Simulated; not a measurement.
**Os: from a guess to a relaxed structure**

The task: take a trial cell of Os to zero force and stress.

Program: an electronic-structure code. Level of theory: DFT PBE, scalar-relativistic, plane waves, PAW. These are calculated values, not measurements.

## Step 1: The structure to begin with

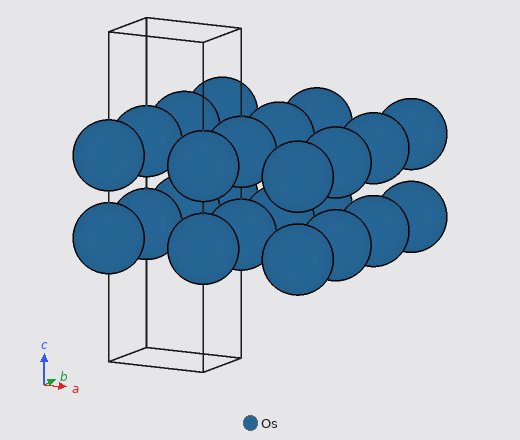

The starting structure, seen slightly off an axis (osmium blue). 2×3×1 cells are drawn. Atoms on the faces are drawn again on the opposite ones.

Coordinates:

```cif
data_structure
_symmetry_space_group_name_H-M 'P 1'
_symmetry_Int_Tables_number 1
_cell_length_a 2.9401
_cell_length_b 2.9401
_cell_length_c 7.1538
_cell_angle_alpha 90.000
_cell_angle_beta 90.000
_cell_angle_gamma 120.000
_cell_volume 53.55
loop_
_atom_site_label
_atom_site_type_symbol
_atom_site_fract_x
_atom_site_fract_y
_atom_site_fract_z
_atom_site_occupancy
Os1 Os 0.00000 0.00000 0.37451 1
Os2 Os 0.00000 0.00000 0.62549 1
```

The cell is invented: random cell by space group and Wyckoff sites (P6/mmm, No. 191). Lengths come from tabulated atomic sizes and are only a guess.

## Step 2: A first look at the guess

input.yaml reads:

```yaml
crystal:
  lattice:
    - [2.94006072, 0.0, 0.0]
    - [-1.47003036, 2.54616727, 0.0]
    - [0.0, 0.0, 7.15381712]
  atoms:
    - { symbol: Os, position: [0.0, 0.0, 0.37451451] }
    - { symbol: Os, position: [0.0, 0.0, 0.62548549] }
basis:
  ecutwfc: 420
kpoints:
  mp_grid: { grid: [6, 6, 4] }
hamiltonian:
  xc: pbe
scf:
  occupations: { method: gaussian, width: 0.1 }
  lower_state_search: "off"
output:
  forces: true
  stress: true
  eigenvalues: true
```

Run with:

```sh
dft run input.yaml --threads 1 --pin off --max-ram 2560MiB --backend cpu --events-out ev --progress --plain --runs-dir out
```

Output (excerpt; [...] marks lines left out):

```text
Warning: RAYON_NUM_THREADS=1 ignored (pool sized by the plan → 1); use --threads N
[...]
Pseudopotentials: kind: paw
Pseudopotential: Os, paw, valence charge 16, recommended cutoff 420 eV (normal), Os.paw
Functional definition: PBE
[...]
Crystal: 2 atoms, lattice volume = 53.553 Å³
Basis set: ecut = 420 eV, 1031 PW (Γ), exchange–correlation on 40×40×96 points (8 copies of the dense FFT grid, shifted against one another)
Bands: 20, of which v1, the nominal top of the filled ones, is band 16 counted from 1 (15 counted from 0)
Symmetry: 24 space group operations
Space group: P6/mmm (ITA 191), of the structure as read, at distance tolerance 3.8e-5 Å
k-points: 21 of 144
[...]
SCF iter   1: F=—  HF=-22761.260013 eV  |F-HF|=—  |Δ(HF+E_count)|=         —  Δρ=2.23e-2  dr2=1.39e0  ethr=1.77e-3  ⟨swp⟩=7.1  Hψ=2213  notcnv=0
[...]
SCF iter   8: F=-22760.956192 eV  HF=-22760.956191 eV  |F-HF|=2.51e-7  |Δ(HF+E_count)|=   4.04e-6  Δρ=1.02e-5  dr2=4.29e-8  ethr=3.13e-10  ⟨swp⟩=6.7  Hψ=2250  notcnv=0
[...]
SCF converged after 8 iterations
Free energy (F): -22760.956192 eV
[...]
E sigma→0 (E₀):  -22760.951952 eV
Entropy (-TS):   -0.008479 eV (-4.239 meV/atom)
Fermi energy:    12.264159 eV
[...]
--- Forces (eV/Å), atoms counted from 1 ---
  atom   1  Os     0.00000000    -0.00000000   -31.20157569
  atom   2  Os     0.00000000    -0.00000000    31.20157569
[...]
--- Stress (GPa, compression-positive) ---
      -17.665534       0.000000       0.000000
        0.000000     -17.665534       0.000000
        0.000000       0.000000     166.395890
  P = ⅓ Tr σ = 43.6883 GPa (436.883 kbar)
--- Band table (eV; the first three rows and the last of 21) ---
  k-point 0: bands = ["-76.1578", "-74.5729", "-39.4225", "-34.8118", "-34.8118", "-33.6148", "-33.6148", "-32.2955", "2.4131", "5.9271", "6.3041", "6.3041", "6.8396", "8.0290", "8.0290", "10.7550", "10.7550", "12.7041", "12.8770", "15.0389"]
[...]
```

Run time: 1.3 s. Hardware: 1 thread of Arm Neoverse V2, shared host; peak memory 0.28 GiB.

Read-out: pressure 43.7 GPa, largest force 31.20 eV/Å, gap on this mesh none (metal). A cheap, loose relaxation comes first.

## Step 3: Coarse relaxation

input.yaml: that of step 2 with these lines changed.

```diff
@@ -21 +21,6 @@
   eigenvalues: true
+relax:
+  adjacent_minimum: "off"
+  f_tol: 0.04
+  max_steps: 70
+  cell: { stress_tol: 0.4 }
```

Run with:

```sh
dft run input.yaml --threads 1 --pin off --max-ram 2560MiB --backend cpu --events-out ev --progress --plain --runs-dir out
```

Output:

```text
Warning: RAYON_NUM_THREADS=1 ignored (pool sized by the plan → 1); use --threads N
Engine: dft, aarch64-unknown-linux-gnu
[... 3 set-up lines as earlier in the session ...]
  parameter kappa = 0.804
  parameter beta = 0.06672455060314922
  exchange = pbe_x(kappa = kappa, mu = beta*pi^2/3)
  correlation = pbe_c(beta = beta)
Crystal: 2 atoms, lattice volume = 53.553 Å³
Basis set: ecut = 420 eV, 1031 PW (Γ), exchange–correlation on 40×40×96 points (8 copies of the dense FFT grid, shifted against one another)
Bands: 20, of which v1, the nominal top of the filled ones, is band 16 counted from 1 (15 counted from 0)
[... 2 set-up lines as earlier in the session ...]
k-points: 21 of 144
Non-local potential: Os, projectors of the file, l = 0: 3, l = 1: 2, l = 2: 2, l = 3: 1
PAW form: soft (Blöchl's): semilocal exchange-correlation on the pseudo side does not see the compensation charge
PAW one-centre angular grid: Os, 590 points (default); XC on 64 Gauss nodes
Initial density: superposition of atomic densities (neutral atoms: chi_scale 0, normalization atom), corrected by the library's trained network
Initial wavefunctions: pseudopotential atomic-orbital guess
Functional: x = pbe(κ = 0.804, μ = 0.2195149727645171), c = pbe(β = 0.06672455060314922)
SCF iter   1: F=—  HF=-22761.260013 eV  |F-HF|=—  |Δ(HF+E_count)|=         —  Δρ=2.23e-2  dr2=1.39e0  ethr=1.77e-3  ⟨swp⟩=7.1  Hψ=2213  notcnv=0
preconditioner: auto → LDOS  [insulator: Δε(μ)=0.310 eV  Ē_g=7.152 eV  σ=0.100 eV  W_gap=0.68  n_scr=10 (ndim 8)  ℏωp=20.3 eV  f_vac=0.210  D(μ)=0.89/eV (n_scr^D=2)  ε∞_Penn≈9.1  β→1.0]
SCF iter   2: F=—  HF=-22761.072591 eV  |F-HF|=—  |Δ(HF+E_count)|=   1.87e-1  Δρ=1.92e-2  dr2=5.53e-1  ethr=1.77e-3  ⟨swp⟩=3.0  Hψ=906  notcnv=0  defer=3
SCF iter   3: F=—  HF=-22760.982094 eV  |F-HF|=—  |Δ(HF+E_count)|=   9.05e-2  Δρ=6.90e-3  dr2=1.38e-1  ethr=1.73e-3  ⟨swp⟩=3.1  Hψ=778  notcnv=0  defer=3
SCF iter   4: F=—  HF=-22760.957398 eV  |F-HF|=—  |Δ(HF+E_count)|=   2.47e-2  Δρ=1.76e-3  dr2=1.09e-2  ethr=4.32e-4  ⟨swp⟩=2.1  Hψ=729  notcnv=0  defer=5
SCF iter   5: F=—  HF=-22760.956097 eV  |F-HF|=—  |Δ(HF+E_count)|=   1.30e-3  Δρ=5.73e-4  dr2=2.82e-4  ethr=3.41e-5  ⟨swp⟩=2.0  Hψ=553  notcnv=0  defer=5
SCF iter   6: F=—  HF=-22760.956178 eV  |F-HF|=—  |Δ(HF+E_count)|=   8.03e-5  Δρ=1.56e-4  dr2=1.34e-5  ethr=8.81e-7  ⟨swp⟩=2.1  Hψ=622  notcnv=0  defer=5
SCF iter   7: F=—  HF=-22760.956187 eV  |F-HF|=—  |Δ(HF+E_count)|=   9.51e-6  Δρ=4.99e-5  dr2=3.27e-6  ethr=4.18e-8  ⟨swp⟩=2.3  Hψ=593  notcnv=0  defer=5
SCF iter   8: F=-22760.956192 eV  HF=-22760.956191 eV  |F-HF|=2.51e-7  |Δ(HF+E_count)|=   4.04e-6  Δρ=1.02e-5  dr2=4.30e-8  ethr=3.13e-10  ⟨swp⟩=6.7  Hψ=2243  notcnv=0
SCF 1 converged in 8 iterations: F = -22760.956192 eV  dr2 = 4.30e-8
relax step   1: F+E_penalty+E_count = -22760.95619157 eV  Δ(F+E_penalty+E_count) = +0.000e0 eV  max|allowed force component| = 3.120e1 eV/Å  Δτ_max = 0.0000 Å  P = +43.688 GPa  Ω = 53.553 Å³  (8 SCF iters, dr2 threshold 1.00e-7 eV, accepted)
Crystal: 2 atoms, lattice volume = 54.114 Å³
Basis set: ecut = 420 eV, 1045 PW (Γ), exchange–correlation on 40×40×96 points (8 copies of the dense FFT grid, shifted against one another)
Initial density: handed on by an earlier stage of this run
Initial wavefunctions: those handed on with the density
SCF iter   1: F=—  HF=-22765.785781 eV  |F-HF|=—  |Δ(HF+E_count)|=         —  Δρ=3.42e-2  dr2=1.02e0  ethr=3.10e-3  ⟨swp⟩=5.9  Hψ=1984  notcnv=0
preconditioner: auto → LDOS  [metal: Δε(μ)=0.053 eV  Ē_g=4.791 eV  σ=0.100 eV  W_gap=0.29  n_scr=10 (ndim 8)  ℏωp=20.2 eV  f_vac=0.219  D(μ)=5.71/eV (n_scr^D=70)  β→1.0]
SCF iter   2: F=—  HF=-22765.801667 eV  |F-HF|=—  |Δ(HF+E_count)|=   1.59e-2  Δρ=2.49e-2  dr2=8.39e-1  ethr=3.10e-3  ⟨swp⟩=3.9  Hψ=1043  notcnv=0  defer=3
SCF iter   3: F=—  HF=-22765.629313 eV  |F-HF|=—  |Δ(HF+E_count)|=   1.72e-1  Δρ=4.28e-3  dr2=2.48e-2  ethr=2.62e-3  ⟨swp⟩=2.1  Hψ=691  notcnv=0  defer=3
SCF iter   4: F=—  HF=-22765.626052 eV  |F-HF|=—  |Δ(HF+E_count)|=   3.26e-3  Δρ=8.71e-4  dr2=9.76e-4  ethr=7.75e-5  ⟨swp⟩=1.8  Hψ=639  notcnv=0  defer=3
SCF iter   5: F=—  HF=-22765.626046 eV  |F-HF|=—  |Δ(HF+E_count)|=   6.25e-6  Δρ=1.92e-4  dr2=1.27e-5  ethr=3.05e-6  ⟨swp⟩=2.0  Hψ=588  notcnv=0  defer=3
SCF iter   6: F=—  HF=-22765.626023 eV  |F-HF|=—  |Δ(HF+E_count)|=   2.28e-5  Δρ=3.02e-5  dr2=4.57e-7  ethr=3.98e-8  ⟨swp⟩=2.6  Hψ=758  notcnv=0  defer=3
SCF iter   7: F=-22765.626024 eV  HF=-22765.626024 eV  |F-HF|=7.22e-9  |Δ(HF+E_count)|=   3.24e-7  Δρ=6.73e-6  dr2=2.35e-8  ethr=6.25e-10  ⟨swp⟩=7.3  Hψ=1857  notcnv=0
SCF 2 converged in 7 iterations: F = -22765.626024 eV  dr2 = 2.35e-8
relax step   2: F+E_penalty+E_count = -22765.62602372 eV  Δ(F+E_penalty+E_count) = -4.670e0 eV  max|allowed force component| = 2.371e-1 eV/Å  Δτ_max = 0.1950 Å  P = -20.374 GPa  Ω = 54.114 Å³  energy of the carried Pulay correction = -2.078e-4 eV  (7 SCF iters, dr2 threshold 2.00e-7 eV, accepted)
Crystal: 2 atoms, lattice volume = 48.458 Å³
Basis set: ecut = 420 eV, 973 PW (Γ), exchange–correlation on 40×40×96 points (8 copies of the dense FFT grid, shifted against one another)
iter 1 solved again at ethr=4.84e-5 eV; its pass at ethr=3.10e-3 eV (dr2=1.55e-2 eV) is discarded
SCF iter   1: F=—  HF=-22766.525275 eV  |F-HF|=—  |Δ(HF+E_count)|=         —  Δρ=8.18e-3  dr2=1.55e-2  ethr=4.84e-5  ⟨swp⟩=2.0  Hψ=2630  notcnv=0
preconditioner: auto → LDOS  [metal: Δε(μ)=0.100 eV  Ē_g=5.482 eV  σ=0.100 eV  W_gap=0.46  n_scr=4 (ndim 8)  ℏωp=21.3 eV  f_vac=0.220  D(μ)=3.90/eV (n_scr^D=50)  β→1.0]
SCF iter   2: F=—  HF=-22766.520638 eV  |F-HF|=—  |Δ(HF+E_count)|=   4.64e-3  Δρ=2.59e-3  dr2=2.32e-3  ethr=4.84e-5  ⟨swp⟩=2.0  Hψ=737  notcnv=0
SCF iter   3: F=—  HF=-22766.520188 eV  |F-HF|=—  |Δ(HF+E_count)|=   4.50e-4  Δρ=9.03e-4  dr2=9.83e-4  ethr=7.24e-6  ⟨swp⟩=2.0  Hψ=723  notcnv=0
SCF iter   4: F=—  HF=-22766.520010 eV  |F-HF|=—  |Δ(HF+E_count)|=   1.78e-4  Δρ=4.01e-4  dr2=7.42e-5  ethr=3.07e-6  ⟨swp⟩=2.0  Hψ=605  notcnv=0
SCF iter   5: F=—  HF=-22766.519994 eV  |F-HF|=—  |Δ(HF+E_count)|=   1.59e-5  Δρ=1.40e-4  dr2=4.74e-6  ethr=2.32e-7  ⟨swp⟩=2.4  Hψ=651  notcnv=0
SCF iter   6: F=—  HF=-22766.519996 eV  |F-HF|=—  |Δ(HF+E_count)|=   1.22e-6  Δρ=3.41e-5  dr2=5.19e-7  ethr=1.48e-8  ⟨swp⟩=2.7  Hψ=724  notcnv=0
SCF iter   7: F=-22766.519996 eV  HF=-22766.519996 eV  |F-HF|=1.16e-9  |Δ(HF+E_count)|=   1.34e-8  Δρ=4.89e-6  dr2=9.05e-9  ethr=6.25e-10  ⟨swp⟩=6.1  Hψ=1873  notcnv=0
SCF 3 converged in 7 iterations: F = -22766.519996 eV  dr2 = 9.05e-9
relax step   3: F+E_penalty+E_count = -22766.51999564 eV  Δ(F+E_penalty+E_count) = -8.940e-1 eV  max|allowed force component| = 1.088e0 eV/Å  Δτ_max = 0.0132 Å  P = -11.421 GPa  Ω = 48.458 Å³  energy of the carried Pulay correction = +1.989e-3 eV  (7 SCF iters, dr2 threshold 2.00e-7 eV, accepted)
[... from here on, the SCF cycles and remarks between the steps are left out ...]
relax step   4: F+E_penalty+E_count = -22766.78964371 eV  Δ(F+E_penalty+E_count) = -2.696e-1 eV  max|allowed force component| = 7.969e-2 eV/Å  Δτ_max = 0.0151 Å  P = +5.950 GPa  Ω = 43.892 Å³  energy of the carried Pulay correction = +3.949e-3 eV  (7 SCF iters, dr2 threshold 2.00e-7 eV, accepted)
relax step   5: F+E_penalty+E_count = -22766.81709910 eV  Δ(F+E_penalty+E_count) = -2.746e-2 eV  max|allowed force component| = 2.338e-1 eV/Å  Δτ_max = 0.0011 Å  P = -0.665 GPa  Ω = 45.001 Å³  energy of the carried Pulay correction = +3.456e-3 eV  (6 SCF iters, dr2 threshold 2.00e-7 eV, accepted)
relax step   6: F+E_penalty+E_count = -22766.82002432 eV  Δ(F+E_penalty+E_count) = -2.925e-3 eV  max|allowed force component| = 9.193e-2 eV/Å  Δτ_max = 0.0067 Å  P = +0.103 GPa  Ω = 44.615 Å³  energy of the carried Pulay correction = +3.626e-3 eV  (5 SCF iters, dr2 threshold 2.00e-7 eV, accepted)
relax step   7: F+E_penalty+E_count = -22766.82231039 eV  Δ(F+E_penalty+E_count) = -2.286e-3 eV  max|allowed force component| = 9.636e-2 eV/Å  Δτ_max = 0.0141 Å  P = +0.540 GPa  Ω = 43.986 Å³  energy of the carried Pulay correction = +3.907e-3 eV  (6 SCF iters, dr2 threshold 2.00e-7 eV, accepted)
relax step   8: F+E_penalty+E_count = -22766.83429194 eV  Δ(F+E_penalty+E_count) = -1.198e-2 eV  max|allowed force component| = 2.485e-1 eV/Å  Δτ_max = 0.0559 Å  P = +1.236 GPa  Ω = 41.817 Å³  energy of the carried Pulay correction = +4.902e-3 eV  (6 SCF iters, dr2 threshold 2.00e-7 eV, accepted)
relax step   9: F+E_penalty+E_count = -22766.85445910 eV  Δ(F+E_penalty+E_count) = -2.017e-2 eV  max|allowed force component| = 5.744e-1 eV/Å  Δτ_max = 0.0584 Å  P = +1.962 GPa  Ω = 39.765 Å³  energy of the carried Pulay correction = +5.886e-3 eV  (7 SCF iters, dr2 threshold 2.00e-7 eV, accepted)
relax step  10: F+E_penalty+E_count = -22766.88445870 eV  Δ(F+E_penalty+E_count) = -3.000e-2 eV  max|allowed force component| = 2.816e-1 eV/Å  Δτ_max = 0.0408 Å  P = -0.145 GPa  Ω = 38.899 Å³  energy of the carried Pulay correction = +6.315e-3 eV  (5 SCF iters, dr2 threshold 2.00e-7 eV, accepted)
relax step  11: F+E_penalty+E_count = -22766.92157303 eV  Δ(F+E_penalty+E_count) = -3.711e-2 eV  max|allowed force component| = 1.026e0 eV/Å  Δτ_max = 0.0589 Å  P = +2.480 GPa  Ω = 36.823 Å³  energy of the carried Pulay correction = +7.376e-3 eV  (6 SCF iters, dr2 threshold 2.00e-7 eV, accepted)
relax step  12: F+E_penalty+E_count = -22766.95416455 eV  Δ(F+E_penalty+E_count) = -3.259e-2 eV  max|allowed force component| = 7.968e-1 eV/Å  Δτ_max = 0.0849 Å  P = +0.636 GPa  Ω = 35.102 Å³  energy of the carried Pulay correction = +8.293e-3 eV  (6 SCF iters, dr2 threshold 2.00e-7 eV, accepted)
relax step  13: F+E_penalty+E_count = -22766.96598756 eV  Δ(F+E_penalty+E_count) = -1.182e-2 eV  max|allowed force component| = 2.132e-1 eV/Å  Δτ_max = 0.0171 Å  P = +1.217 GPa  Ω = 34.770 Å³  energy of the carried Pulay correction = +8.473e-3 eV  (6 SCF iters, dr2 threshold 2.00e-7 eV, accepted)
relax step  14: F+E_penalty+E_count = -22766.96936300 eV  Δ(F+E_penalty+E_count) = -3.375e-3 eV  max|allowed force component| = 2.972e-2 eV/Å  Δτ_max = 0.0040 Å  P = -0.425 GPa  Ω = 35.020 Å³  energy of the carried Pulay correction = +8.337e-3 eV  (6 SCF iters, dr2 threshold 2.00e-7 eV, accepted)
relax step  15: F+E_penalty+E_count = -22766.96954575 eV  Δ(F+E_penalty+E_count) = -1.827e-4 eV  max|allowed force component| = 6.578e-4 eV/Å  Δτ_max = 0.0025 Å  P = -0.007 GPa  Ω = 34.914 Å³  energy of the carried Pulay correction = +8.395e-3 eV  (6 SCF iters, dr2 threshold 2.00e-7 eV, accepted)
Basis set: ecut = 420 eV, 697 PW (Γ), exchange–correlation on 36×36×80 points (8 copies of the dense FFT grid, shifted against one another)
Initial wavefunctions: pseudopotential atomic-orbital guess (no wavefunctions were taken with the density)
iter 1 solved again at ethr=3.43e-7 eV; its pass at ethr=3.10e-3 eV (dr2=1.10e-4 eV) is discarded
SCF iter   1: F=—  HF=-22766.964656 eV  |F-HF|=—  |Δ(HF+E_count)|=         —  Δρ=8.34e-4  dr2=3.12e-5  ethr=3.43e-7  ⟨swp⟩=3.0  Hψ=2777  notcnv=0
SCF iter   2: F=—  HF=-22766.964655 eV  |F-HF|=—  |Δ(HF+E_count)|=   1.07e-6  Δρ=4.03e-4  dr2=6.57e-6  ethr=9.74e-8  ⟨swp⟩=2.0  Hψ=620  notcnv=0
SCF iter   3: F=—  HF=-22766.964680 eV  |F-HF|=—  |Δ(HF+E_count)|=   2.50e-5  Δρ=2.94e-5  dr2=2.54e-7  ethr=2.05e-8  ⟨swp⟩=2.0  Hψ=704  notcnv=0
SCF iter   4: F=—  HF=-22766.964668 eV  |F-HF|=—  |Δ(HF+E_count)|=   1.18e-5  Δρ=1.48e-5  dr2=2.58e-7  ethr=7.93e-10  ⟨swp⟩=2.4  Hψ=715  notcnv=0
SCF iter   5: F=—  HF=-22766.964668 eV  |F-HF|=—  |Δ(HF+E_count)|=   4.48e-8  Δρ=5.77e-6  dr2=1.07e-8  ethr=7.93e-10  ⟨swp⟩=2.0  Hψ=593  notcnv=0
SCF iter   6: F=-22766.964668 eV  HF=-22766.964668 eV  |F-HF|=8.00e-11  |Δ(HF+E_count)|=  1.67e-10  Δρ=7.29e-7  dr2=1.69e-10  ethr=4.00e-12  ⟨swp⟩=3.0  Hψ=1640  notcnv=0
SCF 16 converged in 6 iterations: F = -22766.964668 eV  dr2 = 1.69e-10
relax step  16: F+E_penalty+E_count = -22766.96466799 eV  Δ(F+E_penalty+E_count) = +4.878e-3 eV  max|allowed force component| = 7.350e-4 eV/Å  Δτ_max = 0.0000 Å  P = -0.060 GPa  Ω = 34.914 Å³  stress off target by 1.03e-1 GPa  SCF on the basis re-selected at this cell (its energy is not comparable with the rows above)  (6 SCF iters)
basis re-selected at this cell: Δ(F+E_penalty+E_count) = +4.878e-3 eV, ΔP = -0.052 GPa vs the last step (what re-selecting the basis moved, of the pressure what is left beyond the Pulay correction that the steps carried, after the strain that the cell walked since its last selection, with what the two solves' SCF thresholds leave and, on support functions, any second-order correction that the steps lacked; it is no measure of the basis error at this ecutwfc). The dense FFT grid was sized anew with the basis: this SCF ran on 18×18×40 points, the steps before it on 20×20×48, so part of this shift can come from that change (see relax.cell in the input reference). This SCF's stress stands 1.03e-1 GPa from its target on what of the cell is left free (relax.cell.stress_tol is 4.00e-1 GPa) and its largest allowed force component is 7.35e-4 eV/Å (relax.f_tol is 4.00e-2 eV/Å): within both
SCF converged after 6 iterations
Free energy (F): -22766.964668 eV
Harris-Foulkes:  -22766.964668 eV  (|F-HF|=8.00e-11)
Internal energy: -22766.951707 eV  (E = F + TS)
E sigma→0 (E₀):  -22766.958188 eV
Entropy (-TS):   -0.012961 eV (-6.480 meV/atom)
Fermi energy:    19.960593 eV
--- Per-component energies (eV) ---
  E_band       = -311.327005
  E_kinetic    = 1122.776365
  E_local      = -2511.077512  (includes V_loc(G=0)·N_el)
  E_nonlocal   = -2.243718
  E_hartree    = 1031.927508
  E_xc         = -531.224267
  E_vxc        = -565.090112  (∫ρ·V_xc dr)
  E_paw        = -18023.987415  (= ΣΔE_a)
  E_vpaw       = -419.547342  (= ΣTr[D̂ρ^β])
  E_aug_tail   = -0.000141  (compensation charges beyond the density's cutoff)
  E_ewald      = -3853.122527
  E_smearing   = -0.012961  (= −TS)
  E_closure    = -0.000000  (closes the sum)
  Σ components = -22766.964668   (vs F -22766.964668, Δ=0.00e0)
--- Forces (eV/Å), atoms counted from 1 ---
  atom   1  Os    -0.00000000    -0.00000000    -0.00073499
  atom   2  Os    -0.00000000    -0.00000000     0.00073499
  max |Σ_I F_I| component: 9.25e-18 eV/Å
--- Stress (GPa, compression-positive) ---
       -0.038431       0.000000       0.000000
       -0.000000      -0.038431       0.000000
        0.000000       0.000000      -0.102516
  P = ⅓ Tr σ = -0.0598 GPa (-0.598 kbar)
--- Band table (eV; the first three rows and the last of 21) ---
  k-point 0: bands = ["-66.4022", "-66.2762", "-26.5612", "-25.3435", "-25.3435", "-25.2741", "-25.2122", "-25.2122", "10.5160", "13.1276", "14.2321", "17.3679", "17.3679", "18.0934", "18.0934", "18.5841", "19.2839", "19.2839", "22.3093", "22.3093"]
  k-point 1: bands = ["-66.4018", "-66.2765", "-26.5482", "-25.3428", "-25.3428", "-25.2895", "-25.2130", "-25.2130", "10.7450", "12.8348", "14.6273", "17.3854", "17.3854", "17.7904", "18.0724", "18.0724", "19.3582", "19.3582", "22.1810", "22.1810"]
  k-point 2: bands = ["-66.4014", "-66.2769", "-26.5348", "-25.3421", "-25.3421", "-25.3052", "-25.2136", "-25.2136", "11.0379", "12.5154", "15.2047", "16.8427", "17.4041", "17.4041", "18.0503", "18.0503", "19.4390", "19.4390", "22.0473", "22.0473"]
  k-point 20: bands = ["-66.3131", "-66.1909", "-26.3720", "-25.9976", "-25.9976", "-25.8424", "-25.8424", "-25.1800", "14.9605", "14.9605", "16.7242", "17.1249", "17.1249", "17.2955", "17.2955", "19.3051", "19.3051", "20.8145", "26.2359", "26.5210"]
--- Relaxed structure (15 steps of the walk, 15 accepted, 1 SCFs on fresh bases) ---
  F+E_penalty+E_count = -22766.96466799 eV   max|allowed force component| = 7.350e-4 eV/Å   (the final SCF, on the basis selected at the relaxed cell)
  cell:  # Å, volume = 34.9144 Å³
    - [2.674227798362223, 2.5459668834790404e-32, 0.0]
    - [-1.3371138991811116, 2.315949208888215, 0.0]
    - [0.0, 0.0, 5.6373726310645145]
  atoms:
    - { symbol: Os, position: [0.0, 0.0, 0.2962881929273133] }
    - { symbol: Os, position: [0.0, 0.0, 0.7037118070726867] }
```

It took 18 s on 1 thread of Arm Neoverse V2, shared host; peak memory 0.3 GiB.

The steps of the relaxation:

| step | energy from step 1 (eV/cell) | largest force component (eV/Å) | pressure (GPa) | volume (Å³) |
| --- | --- | --- | --- | --- |
| 1 | 0.0000 | 31.2016 | 43.69 | 53.55 |
| 2 | -4.6698 | 0.2371 | -20.37 | 54.11 |
| 3 | -5.5638 | 1.0876 | -11.42 | 48.46 |
| 4 | -5.8335 | 0.0797 | 5.95 | 43.89 |
| 5 | -5.8609 | 0.2338 | -0.67 | 45.00 |
| 6 | -5.8638 | 0.0919 | 0.10 | 44.61 |
| 7 | -5.8661 | 0.0964 | 0.54 | 43.99 |
| 8 | -5.8781 | 0.2485 | 1.24 | 41.82 |
| 9 | -5.8983 | 0.5744 | 1.96 | 39.76 |
| 10 | -5.9283 | 0.2816 | -0.14 | 38.90 |
| 11 | -5.9654 | 1.0264 | 2.48 | 36.82 |
| 12 | -5.9980 | 0.7968 | 0.64 | 35.10 |
| 13 | -6.0098 | 0.2132 | 1.22 | 34.77 |
| 14 | -6.0132 | 0.0297 | -0.42 | 35.02 |
| 15 | -6.0134 | 0.0007 | -0.01 | 34.91 |
| 16 | -6.0085 | 0.0007 | -0.06 | 34.91 |

Step 1 is the start. Step 16 repeats the geometry before it on a plane-wave basis chosen anew for that cell, so its energy need not be comparable with the rows above.

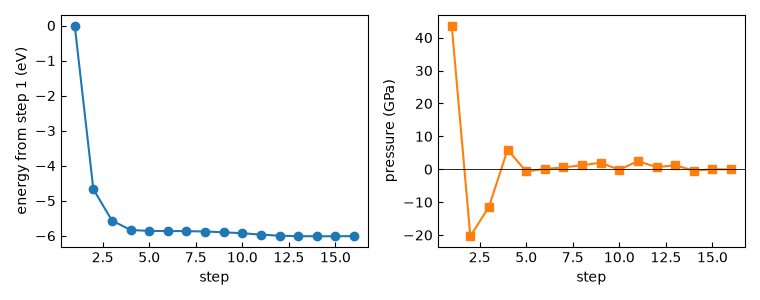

Energy and pressure along the relaxation.

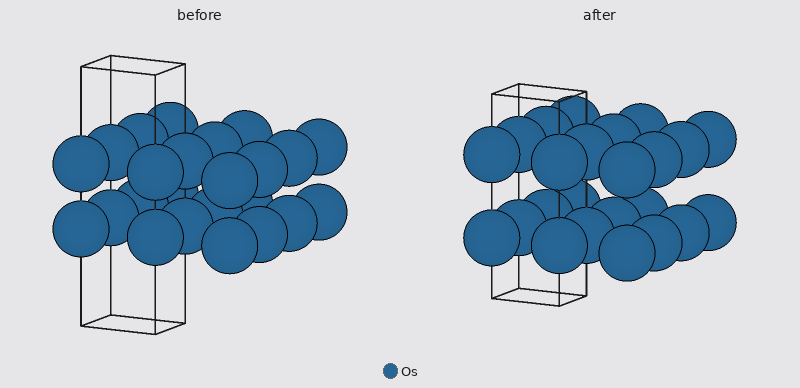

The structure before (left) and after (right) the relaxation, drawn at the same scale.

|  | before | after | change |
| --- | --- | --- | --- |
| a (Å) | 2.940 | 2.674 | -9.0 % |
| b (Å) | 2.940 | 2.674 | -9.0 % |
| c (Å) | 7.154 | 5.637 | -21.2 % |
| volume (Å³/atom) | 26.78 | 17.46 | -34.8 % |
| shortest distance (Å) | 1.795 | 2.297 | +27.9 % |
| space group (0.01 Å) | P6/mmm | P6/mmm | same |

Forces and stress were held to the start's 24 operations: a distortion of lower symmetry was not tested.

[end of part 1 of 2]
